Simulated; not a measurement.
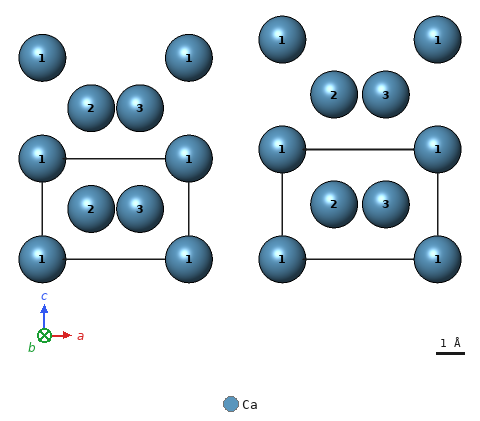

Two geometries of a crystal of Ca (built on the omega_191 type), drawn at one scale. One is the start of a relaxation, the other its converged end. The picture is a spheres-only view of the cell of the calculation, repeated 1 × 1 × 2 with one cell outlined, seen along the b axis.

The calculation used an electronic-structure code, DFT PBEsol, scalar-relativistic, plane waves, PAW. Set-up: plane-wave cutoff 420 eV; k-point mesh 9 × 9 × 12; occupations gaussian; smearing width 0.1 eV; no spin polarisation; cell and atoms relaxed; force threshold 0.01 eV/Å; at most 80 steps.

Which of the two is the end point?

The left one is the relaxed one. Case: omega type (P6/mmm, No. 191). Over 3 accepted moves (4 points after the start) the energy falls by 84.5 meV per atom. All forces vanish by symmetry, so only the cell relaxes. The pressure goes from −2.51 to 0.01 GPa. At 1 point the geometry stayed and the basis and grid were re-selected for the new cell (energy shift of less than 0.05 meV per atom at most each time). No atom moves by more than 0.005 Å relative to the cell. Cell: a = b 6.578 → 6.210 Å (−5.6 %), c 4.033 → 3.697 Å (−8.3 %). Volume −18.3 %. Near-neighbour distances that change, for instance: Ca1–Ca1 4.033 → 3.697 Å, Ca2–Ca3 3.798 → 3.585 Å. The space group stays P6/mmm (No. 191).

The PBEsol cell relaxation behind this (3 atoms in its input) took 66 s of wall time on one thread (processor not recorded). The program was a development build.
